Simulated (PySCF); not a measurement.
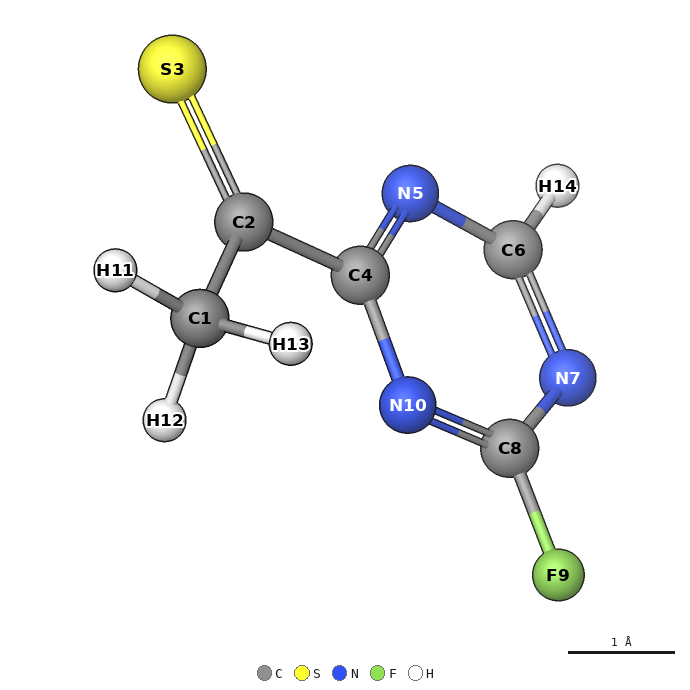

Orthographic view with a scale bar. The computed structure is the end point of a PBE0-D3(BJ)/def2-SVP optimisation. No frequency run is at hand to confirm it as a minimum.

Reconstruct the coordinates (Å) as seen: x to the right, y up, z towards the viewer, origin at the mean of the atomic positions.

```xyz
14
C5H4FN3S
C   -1.54  -0.07   1.77
C   -1.12   0.84   0.67
S   -1.80   2.29   0.40
C   -0.02   0.34  -0.21
N    0.46   1.11  -1.19
C    1.43   0.58  -1.91
N    1.95  -0.63  -1.73
C    1.40  -1.30  -0.74
F    1.86  -2.50  -0.52
N    0.43  -0.89   0.05
H   -2.34   0.39   2.36
H   -1.87  -1.04   1.36
H   -0.68  -0.31   2.41
H    1.85   1.19  -2.72
```

Run time: the PBE0-D3(BJ)/def2-SVP geometry optimisation behind this (14 atoms in its input) took 6.8 min of wall time on one thread (processor not recorded).
